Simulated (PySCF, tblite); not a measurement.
# C₂H₂F₂: changes of charge, electronic excitations, EPR parameters, part 2 of 4

tblite 0.8.0 and PySCF 2.14.0. Atoms count from 0.

### Step 11. Harmonic vibrations (C2H2F2+ (doublet), [CH2]C(F)=[F+]): PBE0-D3(BJ)/def2-SVP

The job: settings as JSON, then the geometry in Å.

```
{"job": {"xc": "PBE0", "basis": "def2-SVP", "d3": "d3bj", "grid": 2, "kind": "hessian"}, "charge": 1, "multiplicity": 2}
C      0.646728    -0.383169    -0.062899
C     -0.565366     0.339918     0.028283
F     -1.680927    -0.227807     0.079857
F     -0.595409     1.591862     0.061412
H      1.593546     0.166734    -0.103843
H      0.613542    -1.478007    -0.089768
```

Output:

```text
coarse grid: 5584 points
cycle   1  E = -276.0718506620  dE =  1.020e+00  |g| = 5.057e-01  |ddm| = 1.782e+00
cycle   2  E = -275.9727565016  dE =  9.909e-02  |g| = 7.667e-01  |ddm| = 8.341e-01
cycle   3  E = -276.1753028434  dE = -2.025e-01  |g| = 6.750e-02  |ddm| = 4.898e-01
cycle   4  E = -276.1767037180  dE = -1.401e-03  |g| = 1.666e-02  |ddm| = 5.894e-02
cycle   5  E = -276.1768077148  dE = -1.040e-04  |g| = 6.572e-03  |ddm| = 2.155e-02
cycle   6  E = -276.1768321814  dE = -2.447e-05  |g| = 1.251e-03  |ddm| = 7.171e-03
cycle   7  E = -276.1768333946  dE = -1.213e-06  |g| = 3.642e-04  |ddm| = 1.509e-03
final grid: 56368 points
cycle   8  E = -276.2112755335  dE = -1.081e-05  |g| = 2.086e-03  |ddm| = 6.268e-03
cycle   9  E = -276.2112748220  dE =  7.115e-07  |g| = 2.626e-03  |ddm| = 3.657e-03
cycle  10  E = -276.2112776454  dE = -2.823e-06  |g| = 4.101e-04  |ddm| = 1.995e-03
cycle  11  E = -276.2112777008  dE = -5.544e-08  |g| = 6.657e-05  |ddm| = 2.926e-04
cycle  12  E = -276.2112777032  dE = -2.390e-09  |g| = 5.658e-05  |ddm| = 1.063e-04
cycle  13  E = -276.2112777047  dE = -1.455e-09  |g| = 1.501e-05  |ddm| = 5.206e-05
cycle  14  E = -276.2112777048  dE = -1.136e-10  |g| = 9.099e-06  |ddm| = 2.066e-05
cycle  15  E = -276.2112777048  dE = -3.985e-11  |g| = 1.159e-06  |ddm| = 9.072e-06
converged SCF energy = -276.2112777048

mode    cm-1
  1     368.6
  2     421.6
  3     599.7
  4     641.0
  5     894.0
  6     992.7
  7     993.2
  8    1402.9
  9    1613.6
 10    1638.4
 11    3167.0
 12    3308.4
ZPE 95.948  H(298)-E 108.681  G(298)-E 27.202 kJ/mol  S 273.28 J/(mol K)
```

Wall time 77 s (1 thread of Intel Xeon at 2.70GHz, shared host); peak memory 1.1 GiB.

Zero-point energy 95.95 kJ/mol (xTB gave 86.69).

### Step 12. Single point (C₂H₂F₂): B3LYP-D3(BJ)/ma-def2-TZVP

Geometry: PBE0-D3(BJ)/def2-SVP, that of another charge or spin state.

The job: settings as JSON, then the geometry in Å.

```
{"job": {"kind": "sp", "xc": "B3LYP", "basis": "ma-def2-TZVP", "d3": "d3bj", "grid": 2}, "charge": 0, "multiplicity": 1}
C      0.646728    -0.383169    -0.062899
C     -0.565366     0.339918     0.028283
F     -1.680927    -0.227807     0.079857
F     -0.595409     1.591862     0.061412
H      1.593546     0.166734    -0.103843
H      0.613542    -1.478007    -0.089768
```

Output:

```text
coarse grid: 5584 points
cycle   1  E = -277.0878082291  dE =  6.804e-01  |g| = 7.141e-01  |ddm| = 1.815e+00
cycle   2  E = -276.9113274421  dE =  1.765e-01  |g| = 1.156e+00  |ddm| = 9.906e-01
cycle   3  E = -277.1743201516  dE = -2.630e-01  |g| = 1.673e-01  |ddm| = 7.068e-01
cycle   4  E = -277.1799788920  dE = -5.659e-03  |g| = 5.760e-02  |ddm| = 1.379e-01
cycle   5  E = -277.1805837957  dE = -6.049e-04  |g| = 1.362e-02  |ddm| = 3.406e-02
cycle   6  E = -277.1806258387  dE = -4.204e-05  |g| = 2.669e-03  |ddm| = 9.985e-03
cycle   7  E = -277.1806274523  dE = -1.614e-06  |g| = 2.139e-04  |ddm| = 1.752e-03
final grid: 56368 points
cycle   8  E = -277.1791004583  dE = -3.017e-05  |g| = 2.752e-03  |ddm| = 2.992e-02
cycle   9  E = -277.1790994809  dE =  9.774e-07  |g| = 3.183e-03  |ddm| = 3.620e-03
cycle  10  E = -277.1791017290  dE = -2.248e-06  |g| = 1.057e-03  |ddm| = 2.507e-03
cycle  11  E = -277.1791019858  dE = -2.569e-07  |g| = 1.989e-04  |ddm| = 7.799e-04
cycle  12  E = -277.1791019943  dE = -8.503e-09  |g| = 4.129e-05  |ddm| = 1.435e-04
converged SCF energy = -277.1791019943
```

It took 4.2 s on 1 thread of Intel Xeon at 2.70GHz, shared host.

### Step 13. Single point (C₂H₂F₂+ (doublet), [CH2]C(F)=[F+]): B3LYP-D3(BJ)/ma-def2-TZVP

Geometry: PBE0-D3(BJ)/def2-SVP.

The job: settings as JSON, then the geometry in Å.

```
{"job": {"kind": "sp", "xc": "B3LYP", "basis": "ma-def2-TZVP", "d3": "d3bj", "grid": 2}, "charge": 1, "multiplicity": 2}
C      0.646728    -0.383169    -0.062899
C     -0.565366     0.339918     0.028283
F     -1.680927    -0.227807     0.079857
F     -0.595409     1.591862     0.061412
H      1.593546     0.166734    -0.103843
H      0.613542    -1.478007    -0.089768
```

Output:

```text
final grid: 56368 points
cycle   1  E = -276.7902198253  dE = -9.815e-03  |g| = 2.723e-01  |ddm| = 4.019e-01
cycle   2  E = -276.7791241797  dE =  1.110e-02  |g| = 3.268e-01  |ddm| = 3.528e-01
cycle   3  E = -276.8232341995  dE = -4.411e-02  |g| = 7.288e-02  |ddm| = 1.928e-01
cycle   4  E = -276.8246340862  dE = -1.400e-03  |g| = 6.152e-03  |ddm| = 3.037e-02
cycle   5  E = -276.8246436003  dE = -9.514e-06  |g| = 3.781e-03  |ddm| = 5.144e-03
cycle   6  E = -276.8246508550  dE = -7.255e-06  |g| = 7.530e-04  |ddm| = 2.904e-03
cycle   7  E = -276.8246512824  dE = -4.274e-07  |g| = 1.251e-04  |ddm| = 9.275e-04
cycle   8  E = -276.8246513001  dE = -1.773e-08  |g| = 3.106e-05  |ddm| = 2.190e-04
cycle   9  E = -276.8246513004  dE = -2.987e-10  |g| = 2.964e-05  |ddm| = 3.696e-05
converged SCF energy = -276.8246513004
```

Wall time 8.8 s (1 thread of Intel Xeon at 2.70GHz, shared host).

### Step 14. Single point (C₂H₂F₂): B3LYP-D3(BJ)/ma-def2-TZVP in acetonitrile

Geometry: PBE0-D3(BJ)/def2-SVP.

The job: settings as JSON, then the geometry in Å.

```
{"job": {"kind": "sp", "xc": "B3LYP", "basis": "ma-def2-TZVP", "d3": "d3bj", "grid": 2, "solvent": "acetonitrile"}, "charge": 0, "multiplicity": 1}
C      0.641440    -0.352771    -0.050300
C     -0.515665     0.285766     0.027303
F     -1.691030    -0.291100     0.083247
F     -0.654008     1.588556     0.060130
H      1.568383     0.215830    -0.092157
H      0.656608    -1.440685    -0.071912
```

Output:

```text
final grid: 56368 points
cycle   1  E = -277.1995249449  dE = -1.996e-04  |g| = 1.247e-02  |ddm| = 1.052e-01
cycle   2  E = -277.1994837507  dE =  4.119e-05  |g| = 1.996e-02  |ddm| = 1.943e-02
cycle   3  E = -277.1995579143  dE = -7.416e-05  |g| = 1.338e-03  |ddm| = 1.076e-02
cycle   4  E = -277.1995582305  dE = -3.161e-07  |g| = 5.689e-04  |ddm| = 1.331e-03
cycle   5  E = -277.1995583032  dE = -7.273e-08  |g| = 1.880e-04  |ddm| = 5.970e-04
cycle   6  E = -277.1995583100  dE = -6.782e-09  |g| = 8.404e-05  |ddm| = 1.451e-04
converged SCF energy = -277.1995583100
```

Wall time 4.6 s (1 thread of Intel Xeon at 2.70GHz, shared host).

### Step 15. Single point (C2H2F2+ (doublet), [CH2]C(F)=[F+]): B3LYP-D3(BJ)/ma-def2-TZVP in acetonitrile

Geometry: PBE0-D3(BJ)/def2-SVP.

The job: settings as JSON, then the geometry in Å.

```
{"job": {"kind": "sp", "xc": "B3LYP", "basis": "ma-def2-TZVP", "d3": "d3bj", "grid": 2, "solvent": "acetonitrile"}, "charge": 1, "multiplicity": 2}
C      0.646728    -0.383169    -0.062899
C     -0.565366     0.339918     0.028283
F     -1.680927    -0.227807     0.079857
F     -0.595409     1.591862     0.061412
H      1.593546     0.166734    -0.103843
H      0.613542    -1.478007    -0.089768
```

Output:

```text
final grid: 56368 points
cycle   1  E = -276.9305890261  dE = -4.300e-04  |g| = 2.551e-02  |ddm| = 9.450e-02
cycle   2  E = -276.9302960427  dE =  2.930e-04  |g| = 4.136e-02  |ddm| = 2.823e-02
cycle   3  E = -276.9308124060  dE = -5.164e-04  |g| = 2.014e-03  |ddm| = 1.625e-02
cycle   4  E = -276.9308142199  dE = -1.814e-06  |g| = 5.845e-04  |ddm| = 1.584e-03
cycle   5  E = -276.9308145567  dE = -3.368e-07  |g| = 2.354e-04  |ddm| = 7.764e-04
cycle   6  E = -276.9308146071  dE = -5.044e-08  |g| = 1.405e-04  |ddm| = 3.703e-04
cycle   7  E = -276.9308146175  dE = -1.038e-08  |g| = 3.002e-05  |ddm| = 1.300e-04
cycle   8  E = -276.9308146180  dE = -5.119e-10  |g| = 5.801e-06  |ddm| = 2.816e-05
converged SCF energy = -276.9308146180
```

Run time: 8.5 s. Hardware: 1 thread of Intel Xeon at 2.70GHz, shared host.

### Step 16. Single point (C2H2F2− (doublet)): B3LYP-D3(BJ)/ma-def2-TZVP

Geometry: PBE0-D3(BJ)/def2-SVP, that of another charge or spin state.

The job: settings as JSON, then the geometry in Å.

```
{"job": {"kind": "sp", "xc": "B3LYP", "basis": "ma-def2-TZVP", "d3": "d3bj", "grid": 2}, "charge": -1, "multiplicity": 2}
C      0.641440    -0.352771    -0.050300
C     -0.515665     0.285766     0.027303
F     -1.691030    -0.291100     0.083247
F     -0.654008     1.588556     0.060130
H      1.568383     0.215830    -0.092157
H      0.656608    -1.440685    -0.071912
```

Output:

```text
final grid: 56368 points
cycle   1  E = -277.1640270973  dE = -5.465e-03  |g| = 5.507e-02  |ddm| = 8.542e+01
cycle   2  E = -277.1643235578  dE = -2.965e-04  |g| = 5.953e-02  |ddm| = 4.399e+01
cycle   3  E = -277.1661110381  dE = -1.787e-03  |g| = 1.139e-02  |ddm| = 2.298e+01
cycle   4  E = -277.1661985976  dE = -8.756e-05  |g| = 3.616e-03  |ddm| = 1.159e+01
cycle   5  E = -277.1662618043  dE = -6.321e-05  |g| = 2.153e-03  |ddm| = 2.640e+01
cycle   6  E = -277.1662762816  dE = -1.448e-05  |g| = 1.155e-03  |ddm| = 9.985e+00
cycle   7  E = -277.1662808485  dE = -4.567e-06  |g| = 3.273e-04  |ddm| = 8.193e+00
cycle   8  E = -277.1662811740  dE = -3.255e-07  |g| = 6.373e-05  |ddm| = 2.020e+00
cycle   9  E = -277.1662811899  dE = -1.596e-08  |g| = 1.802e-05  |ddm| = 8.547e-02
cycle  10  E = -277.1662811905  dE = -5.614e-10  |g| = 4.855e-06  |ddm| = 5.920e-03
converged SCF energy = -277.1662811905
```

Wall time 7.9 s (1 thread of Intel Xeon at 2.70GHz, shared host).

### Step 17. Relaxing the molecule with GFN2-xTB

This step treats C₂H₂F₂− (doublet), labelled `[CH2][C-](F)F` (the label fixes atoms and charge, not where charge and spin sit).

The job: settings as JSON, then the geometry in Å.

```
{"job": {"kind": "relax", "xc": "GFN2-xTB", "basis": "xTB"}, "charge": -1, "multiplicity": 2}
C      0.657700    -0.358900    -0.055600
C     -0.526400     0.294400     0.004300
F     -1.673600    -0.298700     0.086400
F     -0.656500     1.603200     0.039500
H      1.565200     0.212000    -0.080800
H      0.645600    -1.442400    -0.080700
```

Output:

```text
step      E/eV     max force
  0    -402.96338    5.168
  1    -403.47149    1.236
  2    -403.52785    1.083
  3    -403.56012    0.772
  4    -403.59437    1.169
  5    -403.57512    2.096
  6    -403.70448    1.915
  7    -403.76057    1.958
  8    -403.80659    1.827
  9    -403.99107    1.318
 10    -404.06621    1.140
 11    -404.15396    0.599
 12    -404.17368    0.513
 13    -404.22034    0.272
 14    -404.22196    0.138
 15    -404.22342    0.115
 16    -404.22410    0.121
 17    -404.22479    0.106
 18    -404.22507    0.048
 19    -404.22527    0.056
 20    -404.22546    0.055
 21    -404.22563    0.058
 22    -404.22571    0.030
 23    -404.22573    0.006
```

Along the way: (the energy doesn't fall at every step)

| step | energy from step 0 (eV) | largest force (eV/Å) |
| --- | --- | --- |
| 0 | 0.0000 | 5.1683 |
| 1 | -0.5081 | 1.2363 |
| 2 | -0.5645 | 1.0835 |
| 3 | -0.5967 | 0.7718 |
| 4 | -0.6310 | 1.1690 |
| 5 | -0.6117 | 2.0963 |
| 6 | -0.7411 | 1.9148 |
| 7 | -0.7972 | 1.9581 |
| 8 | -0.8432 | 1.8269 |
| 9 | -1.0277 | 1.3178 |
| 10 | -1.1028 | 1.1405 |
| 11 | -1.1906 | 0.5988 |
| 12 | -1.2103 | 0.5128 |
| 13 | -1.2570 | 0.2717 |
| 14 | -1.2586 | 0.1382 |
| 15 | -1.2600 | 0.1155 |
| 16 | -1.2607 | 0.1207 |
| 17 | -1.2614 | 0.1064 |
| 18 | -1.2617 | 0.0484 |
| 19 | -1.2619 | 0.0558 |
| 20 | -1.2621 | 0.0546 |
| 21 | -1.2623 | 0.0577 |
| 22 | -1.2623 | 0.0304 |
| 23 | -1.2624 | 0.0064 |

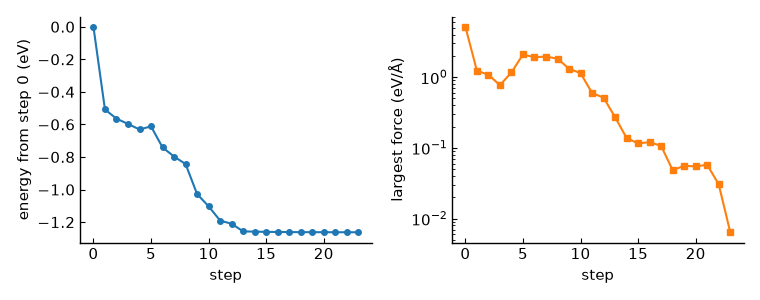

Energy and force, step by step.

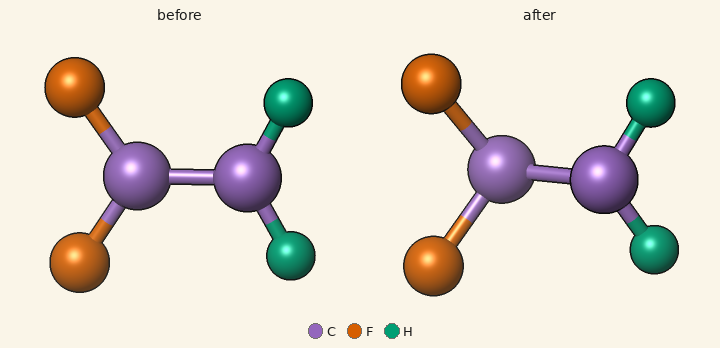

The geometry before (left) and after (right).

Distances of close pairs at the start and the end, largest changes first:

| bond | before (Å) | after (Å) | change (Å) |
| --- | --- | --- | --- |
| C1–F2 | 1.294 | 1.434 | +0.140 |
| C1–F3 | 1.316 | 1.432 | +0.116 |
| C0–C1 | 1.354 | 1.443 | +0.089 |
| C0–H4 | 1.072 | 1.088 | +0.016 |
| C0–H5 | 1.084 | 1.088 | +0.005 |

The next job starts from the end point, and lists it.

### Step 18. Infrared spectrum with GFN2-xTB

The job: settings as JSON, then the geometry in Å.

```
{"job": {"kind": "ir", "xc": "GFN2-xTB", "basis": "xTB"}, "charge": -1, "multiplicity": 2}
C      0.663015    -0.364670     0.137151
C     -0.540575     0.292135    -0.312703
F     -1.738858    -0.314165     0.189004
F     -0.649370     1.646287     0.139654
H      1.574509     0.171547    -0.119846
H      0.703252    -1.421556    -0.120097
```

Output:

```text
mode    cm-1     km/mol
  1     176.2     18.67
  2     380.6      5.94
  3     384.6      5.85
  4     478.9     26.99
  5     669.4    117.69
  6     757.3    175.78
  7     871.6     79.53
  8    1043.3     60.54
  9    1229.7    124.11
 10    1465.4      1.98
 11    2953.5    159.35
 12    2961.9    277.93
ZPE 79.985  H(298)-E 94.683  G(298)-E 7.570 kJ/mol  S 292.18 J/(mol K)
```

The strongest bands and the atoms that carry them (share of the mass-weighted mode):

| cm⁻¹ | km/mol | atoms |
| --- | --- | --- |
| 479 | 27.0 | C1 41 %, F2 17 %, F3 17 % |
| 669 | 117.7 | C0 26 %, H4 24 %, H5 23 %, F2 13 % |
| 757 | 175.8 | C1 45 %, F3 18 %, F2 15 %, H5 10 % |
| 872 | 79.5 | C1 43 %, C0 16 %, F2 14 %, F3 13 % |
| 1043 | 60.5 | H5 29 %, H4 28 %, C1 25 %, C0 16 % |
| 1230 | 124.1 | C1 56 %, C0 22 %, H5 11 %, H4 11 % |
| 2954 | 159.3 | H5 64 %, H4 32 % |
| 2962 | 277.9 | H4 61 %, H5 29 % |

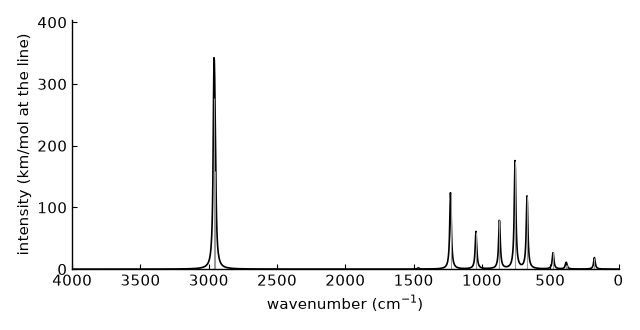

The infrared spectrum from these modes, unscaled. Lines are broadened to a width of 14 cm⁻¹ (Lorentzian).

### Step 19. Relaxing the molecule at PBE0-D3(BJ)/def2-SVP

This step treats C2H2F2− (doublet), labelled `[CH2][C-](F)F` (the label fixes atoms and charge, not where charge and spin sit).

Settings changed since step 18:

```diff
@@ -1,2 +1,2 @@
-{"job": {"kind": "ir", "xc": "GFN2-xTB", "basis": "xTB"}, "charge": -1, "multiplicity": 2}
+{"job": {"xc": "PBE0", "basis": "def2-SVP", "d3": "d3bj", "grid": 1, "kind": "geom"}, "charge": -1, "multiplicity": 2}
 C      0.663015    -0.364670     0.137151
```

Output:

```text
step   0  E = -276.51131667  max force = 0.020632
step   1  E = -276.51225619  max force = 0.007854
step   2  E = -276.51265054  max force = 0.004125
step   3  E = -276.51284196  max force = 0.001228
step   4  E = -276.51296418  max force = 0.002056
step   5  E = -276.51299895  max force = 0.001749
step   6  E = -276.51301296  max force = 0.000702
step   7  E = -276.51301537  max force = 0.000127
optimisation converged
```

Run time: 21 s. Hardware: 1 thread of Intel Xeon at 2.70GHz, shared host.

Relaxation path:

| step | energy from step 0 (eV) | largest force component (eV/Å) |
| --- | --- | --- |
| 0 | 0.0000 | 1.0609 |
| 1 | -0.0256 | 0.4039 |
| 2 | -0.0363 | 0.2121 |
| 3 | -0.0415 | 0.0631 |
| 4 | -0.0448 | 0.1057 |
| 5 | -0.0458 | 0.0899 |
| 6 | -0.0462 | 0.0361 |
| 7 | -0.0462 | 0.0065 |

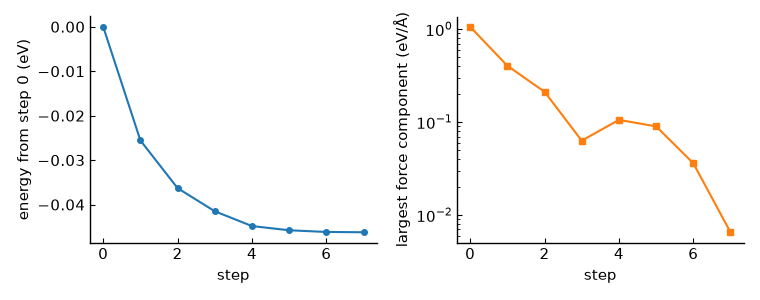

Energy and force, step by step.

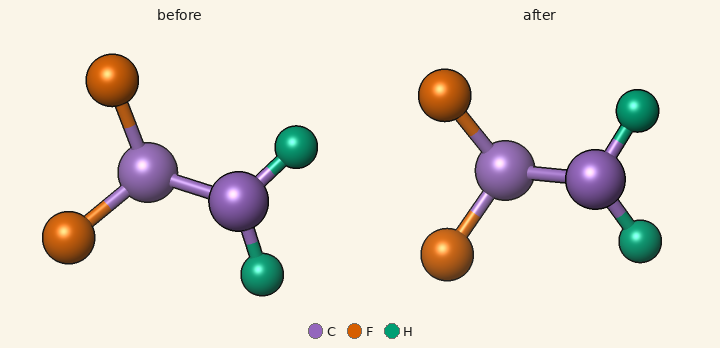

Before and after, at one scale.

Close pairs (by a distance rule), those that changed most:

| bond | before (Å) | after (Å) | change (Å) |
| --- | --- | --- | --- |
| C1–F2 | 1.434 | 1.399 | -0.034 |
| C1–F3 | 1.432 | 1.399 | -0.033 |
| C0–H4 | 1.088 | 1.103 | +0.014 |
| C0–H5 | 1.088 | 1.103 | +0.014 |
| C0–C1 | 1.443 | 1.434 | -0.009 |

The final coordinates are the input of the step that follows.

| at the end point | value |
| --- | --- |
| point group (found at 0.08 Å tolerance) | Cs |
| rotational constants (GHz, main isotopes) | 10.014, 9.869, 5.152 |
| ⟨S²⟩ | 0.755 |

### Step 20. Harmonic vibrations (C2H2F2− (doublet), [CH2][C-](F)F): PBE0-D3(BJ)/def2-SVP

The job: settings as JSON, then the geometry in Å.

```
{"job": {"xc": "PBE0", "basis": "def2-SVP", "d3": "d3bj", "grid": 2, "kind": "hessian"}, "charge": -1, "multiplicity": 2}
C      0.704858    -0.203076     0.215590
C     -0.568678     0.181845    -0.319398
F     -1.587316    -0.752216    -0.100548
F     -1.059863     1.389068     0.188531
H      1.474720     0.576458     0.089916
H      1.048625    -1.181459    -0.159965
```

Output:

```text
coarse grid: 5584 points
cycle   1  E = -276.3741723605  dE =  2.677e-01  |g| = 5.090e-01  |ddm| = 1.893e+00
cycle   2  E = -276.3163317026  dE =  5.784e-02  |g| = 6.539e-01  |ddm| = 1.015e+00
cycle   3  E = -276.4731275762  dE = -1.568e-01  |g| = 6.328e-02  |ddm| = 5.610e-01
cycle   4  E = -276.4751567024  dE = -2.029e-03  |g| = 1.449e-02  |ddm| = 1.003e-01
cycle   5  E = -276.4752726951  dE = -1.160e-04  |g| = 2.538e-03  |ddm| = 2.103e-02
cycle   6  E = -276.4752768942  dE = -4.199e-06  |g| = 1.030e-03  |ddm| = 8.957e-03
final grid: 56368 points
cycle   7  E = -276.5130348866  dE = -1.538e-05  |g| = 3.570e-03  |ddm| = 8.653e-03
cycle   8  E = -276.5130308874  dE =  3.999e-06  |g| = 5.019e-03  |ddm| = 7.778e-03
cycle   9  E = -276.5130407893  dE = -9.902e-06  |g| = 3.398e-04  |ddm| = 3.889e-03
cycle  10  E = -276.5130408464  dE = -5.714e-08  |g| = 1.040e-04  |ddm| = 5.413e-04
cycle  11  E = -276.5130408560  dE = -9.541e-09  |g| = 2.410e-05  |ddm| = 2.564e-04
cycle  12  E = -276.5130408574  dE = -1.456e-09  |g| = 1.562e-05  |ddm| = 1.196e-04
cycle  13  E = -276.5130408576  dE = -1.650e-10  |g| = 6.516e-06  |ddm| = 3.695e-05
cycle  14  E = -276.5130408576  dE = -4.650e-11  |g| = 1.307e-06  |ddm| = 1.619e-05
converged SCF energy = -276.5130408576

mode    cm-1
  1     248.9
  2     446.6
  3     476.5
  4     571.2
  5     702.2
  6     867.4
  7     920.3
  8    1127.4
  9    1256.4
 10    1439.2
 11    3057.0
 12    3132.4
ZPE 85.207  H(298)-E 98.898  G(298)-E 13.794 kJ/mol  S 285.44 J/(mol K)
```

Run time: 77 s. Hardware: 1 thread of Intel Xeon at 2.70GHz, shared host; peak memory 1.1 GiB.

Zero-point energy 85.21 kJ/mol (xTB gave 79.98).

### Step 21. Single point (C2H2F2): B3LYP-D3(BJ)/ma-def2-TZVP

Geometry: PBE0-D3(BJ)/def2-SVP, that of another charge or spin state.

The job: settings as JSON, then the geometry in Å.

```
{"job": {"kind": "sp", "xc": "B3LYP", "basis": "ma-def2-TZVP", "d3": "d3bj", "grid": 2}, "charge": 0, "multiplicity": 1}
C      0.704858    -0.203076     0.215590
C     -0.568678     0.181845    -0.319398
F     -1.587316    -0.752216    -0.100548
F     -1.059863     1.389068     0.188531
H      1.474720     0.576458     0.089916
H      1.048625    -1.181459    -0.159965
```

Output:

```text
coarse grid: 5584 points
cycle   1  E = -277.0081063451  dE =  3.258e-01  |g| = 8.122e-01  |ddm| = 1.720e+00
cycle   2  E = -276.5942070728  dE =  4.139e-01  |g| = 1.672e+00  |ddm| = 1.237e+00
cycle   3  E = -277.1244184828  dE = -5.302e-01  |g| = 1.876e-01  |ddm| = 9.340e-01
cycle   4  E = -277.1274230344  dE = -3.005e-03  |g| = 1.460e-01  |ddm| = 2.258e-01
cycle   5  E = -277.1329149832  dE = -5.492e-03  |g| = 1.583e-02  |ddm| = 1.000e-01
cycle   6  E = -277.1329730869  dE = -5.810e-05  |g| = 3.434e-03  |ddm| = 1.195e-02
cycle   7  E = -277.1329757816  dE = -2.695e-06  |g| = 5.250e-04  |ddm| = 2.491e-03
final grid: 56368 points
cycle   8  E = -277.1352894995  dE = -3.275e-05  |g| = 5.669e-03  |ddm| = 2.353e-02
cycle   9  E = -277.1352800925  dE =  9.407e-06  |g| = 9.563e-03  |ddm| = 6.895e-03
cycle  10  E = -277.1352951486  dE = -1.506e-05  |g| = 7.128e-04  |ddm| = 4.225e-03
cycle  11  E = -277.1352952078  dE = -5.924e-08  |g| = 3.818e-04  |ddm| = 6.272e-04
cycle  12  E = -277.1352952286  dE = -2.079e-08  |g| = 2.686e-04  |ddm| = 4.386e-04
cycle  13  E = -277.1352952482  dE = -1.955e-08  |g| = 1.858e-05  |ddm| = 1.877e-04
cycle  14  E = -277.1352952482  dE = -5.934e-11  |g| = 5.073e-06  |ddm| = 1.494e-05
converged SCF energy = -277.1352952482
```

Run time: 5.9 s. Hardware: 1 thread of Intel Xeon at 2.70GHz, shared host.

[end of part 2 of 4]
